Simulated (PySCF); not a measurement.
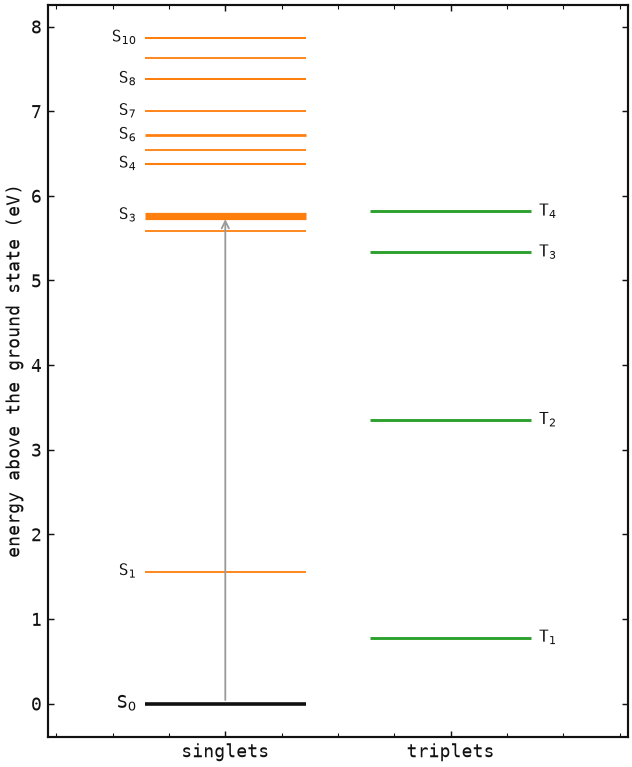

State diagram of C₂H₃NO (nitrosoethylene), SMILES C=CN=O. Vertical TDDFT excitations, ωB97X-D/aug-cc-pVTZ, PySCF 2.14.0, at a PBE0-D3(BJ)/def2-TZVP geometry (no frequency check), gas phase. Triplets in the Tamm-Dancoff approximation; only the lowest 10 singlets and 4 triplets were computed. Thicker singlet lines are brighter; the arrow marks the brightest.

How many of the triplet levels drawn lie below S1?

Answer. 1 of 4 (T1 0.78 eV, T2 3.35 eV, T3 5.33 eV, T4 5.82 eV; S1 1.56 eV).

What are the energy, strength and character of the state that the arrow marks?

Answer. S3 at 5.77 eV (215 nm), f = 0.321, mainly HOMO−1 → LUMO (91 %).

What is the vertical gap between S1 and T1?

Answer. 0.78 eV: S1 at 1.56 eV, T1 at 0.78 eV.

Known limits of this run: one conformer of a flexible molecule; core orbitals are frozen in the response.

The TDDFT wB97X-D/aug-cc-pVTZ run behind this (7 atoms in its input) took 63 s of wall time on one thread of Arm Neoverse V1, with a peak memory of 0.83 GiB. The host was shared, so the time is rough.
